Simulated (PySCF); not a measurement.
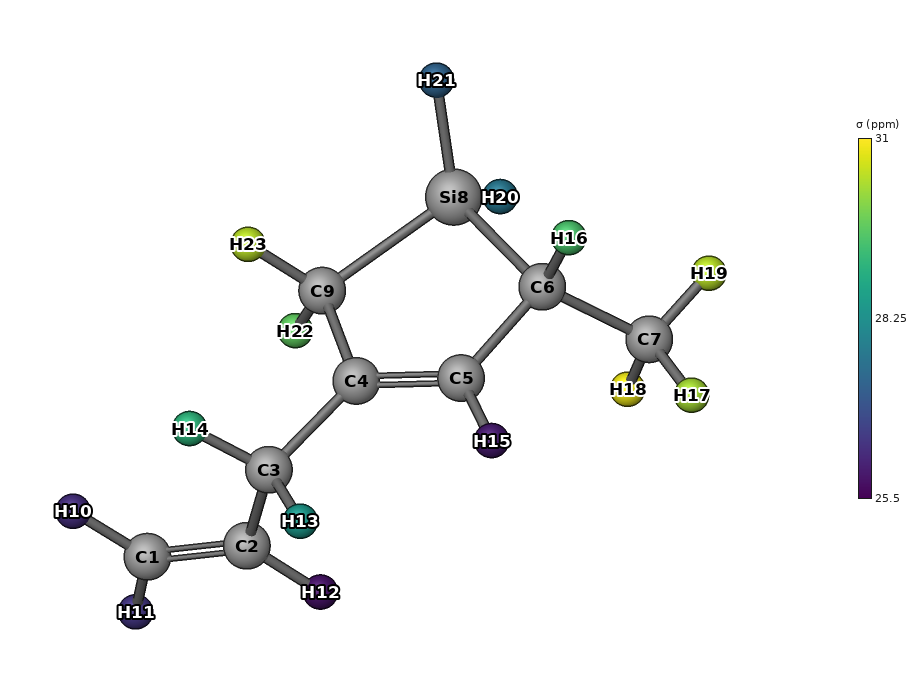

Atoms are coloured by their isotropic NMR shieldings (H only, the others grey). The computed structure is the end point of a GFN2-xTB optimisation. No frequency run is at hand to confirm it as a minimum. Level of theory: GIAO PBE0/pcSseg-1 NMR shielding, non-relativistic, gas phase (PySCF 2.14.0).

Which H atom is the most shielded (lowest chemical shift)?

H18 (30.83 ppm).

Which H atom is the least shielded (highest chemical shift)?

H12 (25.80 ppm).

How wide is the range of H shifts?

5.03 ppm.

List the isotropic NMR shieldings of the H atoms.

```
atom  σ (ppm)
 H10    26.27
 H11    26.38
 H12    25.80
 H13    28.43
 H14    29.09
 H15    25.95
 H16    29.44
 H17    30.27
 H18    30.83
 H19    30.41
 H20    27.68
 H21    27.27
 H22    29.66
 H23    30.40
```

The geometry is semi-empirical. Around Si such bond lengths and angles can be off by a tenth of an ångström or more and by several degrees, and values that hang on the shape move with them.

Run time: the PBE0/pcSseg-1 NMR shielding run behind this (23 atoms in its input) took 1.9 min of wall time on one thread of Arm Neoverse N1, with a peak memory of 1.1 GiB. The host was shared, so the time is rough.
